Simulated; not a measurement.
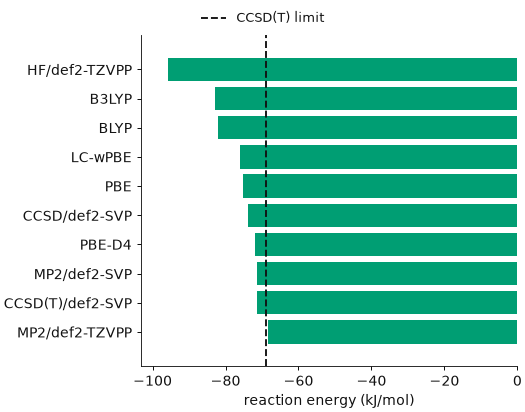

Electronic reaction energy of CH₆BFGe (FB[CH2][GeH3]) + HCl (Cl) → GeH₃Cl ([Cl][GeH3]) + CH₄BF (CBF) (SMILES in brackets) at several levels (functionals in def2-TZVPP unless a basis is named), isolated molecules at PBE0-D4 triple-zeta geometries, minima by their frequencies, no zero-point or thermal terms. The line is frozen-core CCSD(T) at the basis limit (MP2 extrapolated from triple and quadruple zeta, plus CCSD(T) less MP2 in a smaller set). No dispersion term is added to B3LYP, BLYP, LC-wPBE and PBE. The distance of CCSD/def2-SVP, MP2/def2-SVP, CCSD(T)/def2-SVP and MP2/def2-TZVPP to the limit includes basis error.

Which level comes closest to the line (CCSD(T) limit), and which misses most?

Closest MP2/def2-TZVPP (−68.5 kJ/mol), against −68.8 kJ/mol; farthest HF/def2-TZVPP (−95.7 kJ/mol).

What do zero-point energy and temperature add?

Zero-point change 7.9 kJ/mol; at 298.15 K and 1 bar the CCSD(T) limit plus thermal terms gives an enthalpy of reaction of −63.0 and a free energy of −67.1 kJ/mol (harmonic PBE0-D4 modes, ideal gas).

Note: no scalar relativity up to krypton; outer-core shells are correlated without core-valence functions, which makes the correlated values less sure; one conformer of each flexible molecule.
